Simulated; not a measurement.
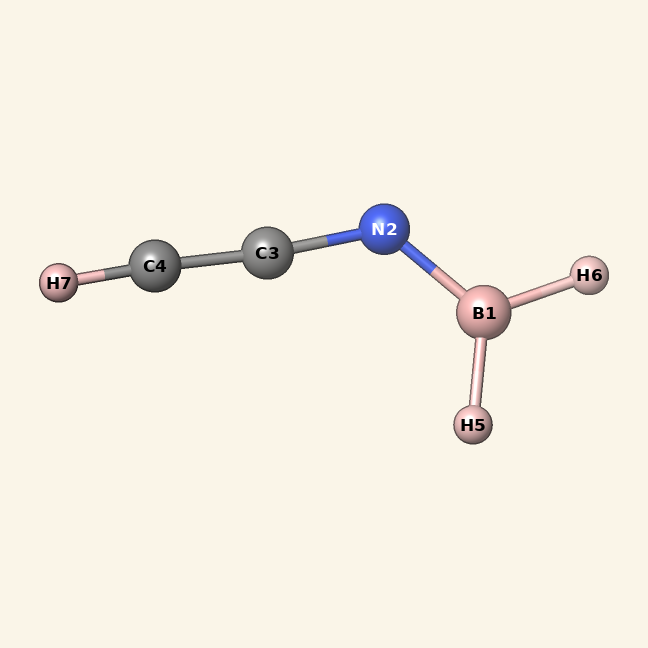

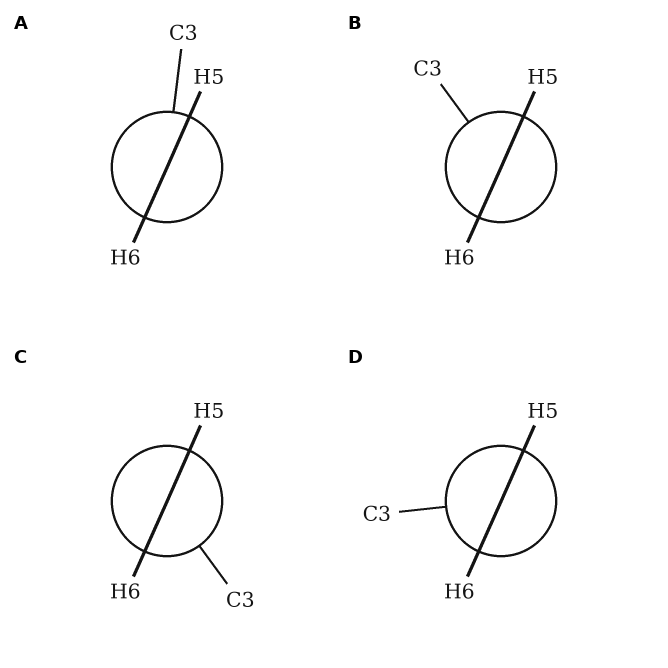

Distant atoms are faded towards the background colour. Bonds that would overlap in a projection are set slightly apart. The species has charge −1 and is a spin singlet. Computed geometry: PBE0-D4/def2-TZVPD optimisation. No frequency run is at hand to confirm it as a minimum.

Which Newman projection shows the view along B1–N2, with B1 in front?

A. The torsion angle H5–B1–N2–C3 is 0°, synperiplanar (eclipsed).

Cost: the PBE0-D4/def2-TZVPD run behind this (7 atoms in its input) needed 45 s of wall time on 2 threads of Arm Neoverse V1. The host was shared, so the time is rough. The program was a development build.
